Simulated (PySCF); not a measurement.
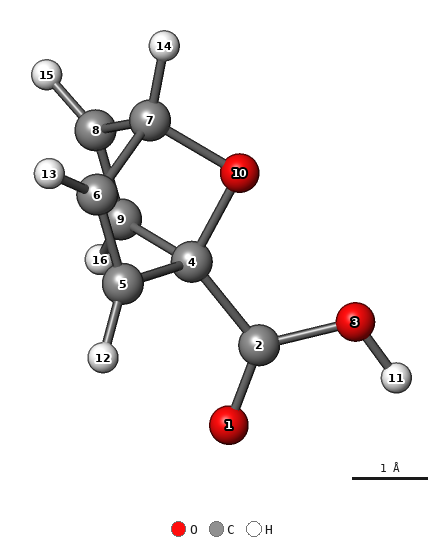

**Figure 1.** The structure (ball-and-stick view, seen at an oblique angle; atoms are numbered from 1 in the order of the input). Bond lengths as drawn: C–C 1.32 to 1.54 Å, C–H 1.07 to 1.08 Å, C–O 1.20 to 1.42 Å and H–O 0.97 Å.

**Run report: C₇H₆O₃, excited-state calculation**

System: C₇H₆O₃, SMILES O=C(O)[C@]12C=C[C@H](C=C1)O2.
Method: TDDFT PBE0/6-311G**, vertical, gas phase, core orbitals frozen in the response (PySCF 2.14.0).

The geometry comes from this level: GFN2-xTB. It belongs to a series of runs on one base structure; here: PBE0/6-311G**; 12 states.

The program's output
```
coarse grid: 14584 points
cycle   1  E = -495.2807940601  dE =  2.236e+00  |g| = 1.099e+00  |ddm| = 3.709e+00
cycle   2  E = -494.8832258957  dE =  3.976e-01  |g| = 1.860e+00  |ddm| = 2.179e+00
cycle   3  E = -495.4860020432  dE = -6.028e-01  |g| = 3.041e-01  |ddm| = 1.460e+00
cycle   4  E = -495.5019158932  dE = -1.591e-02  |g| = 1.128e-01  |ddm| = 2.850e-01
cycle   5  E = -495.5039729943  dE = -2.057e-03  |g| = 2.944e-02  |ddm| = 8.348e-02
cycle   6  E = -495.5041469831  dE = -1.740e-04  |g| = 7.957e-03  |ddm| = 2.905e-02
cycle   7  E = -495.5041579712  dE = -1.099e-05  |g| = 2.593e-03  |ddm| = 7.776e-03
cycle   8  E = -495.5041591312  dE = -1.160e-06  |g| = 7.875e-04  |ddm| = 2.305e-03
final grid: 144312 points
cycle   9  E = -495.5126522626  dE = -4.521e-05  |g| = 1.444e-02  |ddm| = 5.131e-02
cycle  10  E = -495.5125908393  dE =  6.142e-05  |g| = 2.329e-02  |ddm| = 2.564e-02
cycle  11  E = -495.5126877325  dE = -9.689e-05  |g| = 2.491e-03  |ddm| = 1.652e-02
cycle  12  E = -495.5126888721  dE = -1.140e-06  |g| = 7.552e-04  |ddm| = 2.051e-03
cycle  13  E = -495.5126889727  dE = -1.006e-07  |g| = 2.374e-04  |ddm| = 7.022e-04
cycle  14  E = -495.5126889847  dE = -1.199e-08  |g| = 4.157e-05  |ddm| = 2.199e-04
cycle  15  E = -495.5126889849  dE = -2.833e-10  |g| = 1.300e-05  |ddm| = 4.208e-05
```

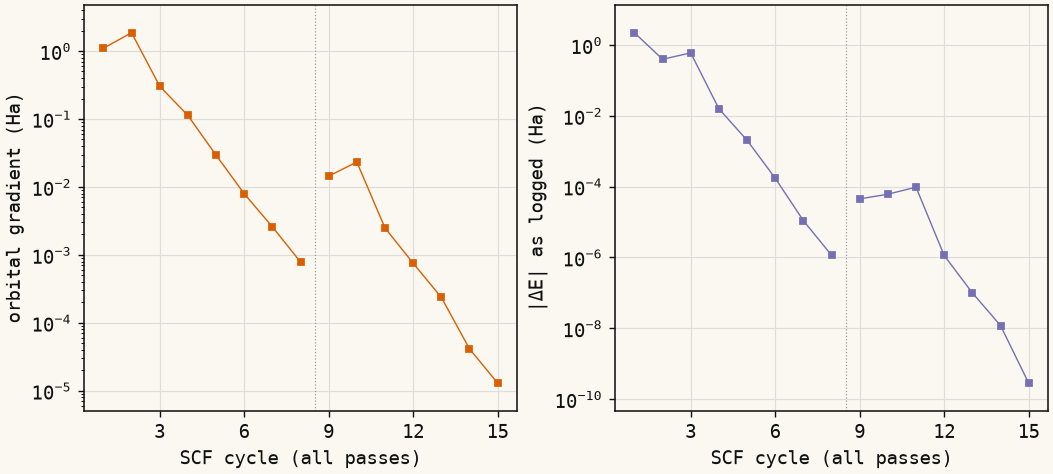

**Figure 2.** Convergence of the self-consistent field: orbital gradient and size of the energy change against the SCF cycle. The dotted line marks the change from a coarse to the final integration grid. The first 8 cycles use a coarse grid, the final grid takes over at cycle 9, and the field converges after 15 cycles in all.

```
converged SCF energy = -495.5126889849

Static polarisability (au): isotropic 71.671, principal 60.388 61.196 93.430

Singlet excitations
state   eV       nm        f      main configurations
  1   4.6808    264.9   0.00003   H->L 0.98
  2   5.4141    229.0   0.00000   H-2->L 0.98
  3   5.5609    223.0   0.00284   H->L+1 0.93
  4   5.9177    209.5   0.04087   H-1->L 0.81
  5   5.9296    209.1   0.00089   H-1->L+1 0.64, H-3->L+1 0.31
  6   6.4236    193.0   0.00063   H-3->L 0.86
  7   6.7694    183.2   0.02675   H-2->L+1 0.71, H->L+2 0.24
  8   6.9381    178.7   0.00087   H->L+3 0.70, H->L+4 0.17
  9   7.0484    175.9   0.00024   H-3->L+1 0.58, H-1->L+1 0.30
 10   7.1863    172.5   0.03633   H->L+2 0.41, H-2->L+1 0.24, H-2->L+2 0.14
 11   7.3183    169.4   0.01463   H-4->L 0.60, H-5->L 0.32
 12   7.4400    166.6   0.00313   H->L+4 0.80, H->L+3 0.16
```

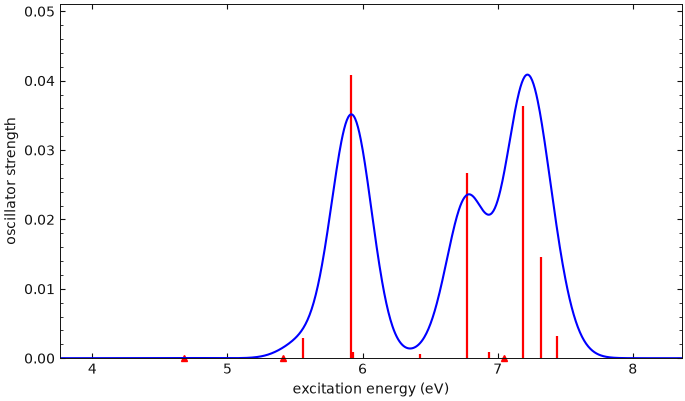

**Figure 3.** Computed excitations as sticks (degenerate states added up, dark ones marked on the axis), with a Gaussian envelope of 0.35 eV full width at half maximum, scaled to the tallest. Of the 12 states the lowest lies at 4.68 eV (f = 0.000); the strongest line is at 5.92 eV, or 210 nm (f = 0.041).

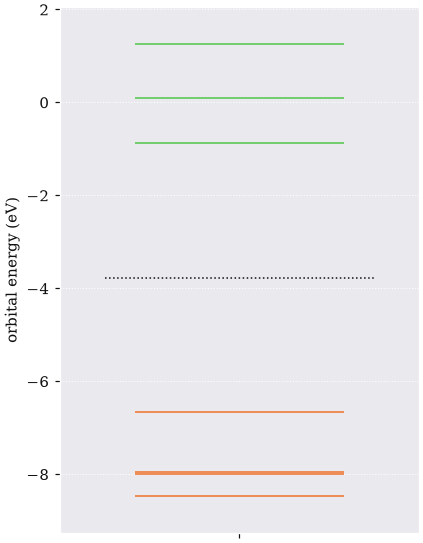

**Figure 4.** Orbital energies near the frontier; the dotted line parts filled from empty levels, and levels within 0.02 eV of each other stand side by side. Highest filled −6.67 eV, lowest empty −0.88 eV, 5.79 eV apart.

The run was set up as follows.

Input
```
{"job": {"kind": "uv", "xc": "PBE0", "basis": "6-311G**", "nstates": 12, "ntriplets": 0, "tda": false}, "charge": 0, "multiplicity": 1}
O     -2.100467    -1.601959     1.015554
C     -1.651200    -1.088975     0.023901
O     -2.214399    -1.192078    -1.173148
C     -0.396965    -0.264351     0.018942
C      0.891629    -0.977466     0.476118
C      1.870241    -0.238058    -0.015823
C      1.166367     0.910259    -0.749608
C      0.548824     1.768191     0.361482
C     -0.431759     1.032007     0.854352
O      0.013053     0.243692    -1.242675
H     -3.020977    -1.731828    -1.125088
H      0.891154    -1.861393     1.078638
H      2.932528    -0.342070     0.064416
H      1.712490     1.417639    -1.537220
H      0.904097     2.737713     0.643282
H     -1.122217     1.197622     1.654514
```

The first line tells a small driver script what to run in PySCF; the rest is the geometry in Å.

Launched with:
```bash
OMP_NUM_THREADS=1 python <driver script> task.json out
```

Summary

| quantity | value |
| --- | --- |
| outcome | converged |
| total energy | −495.512689 hartree |
| HOMO | −6.67 eV |
| LUMO | −0.88 eV |
| dipole moment | 1.42 D |
| mean polarisability | 71.67 a.u. |
| lowest excitation | 4.68 eV |
| hardware | 1 CPU thread, shared host |
| wall time | 46 s |
| peak memory | 0.9 GiB |

Notes

Settings chosen away from the usual ones: PBE0/6-311G**; 12 states.

Hardware used: one thread of Arm Neoverse V1. The machine was shared with other jobs.
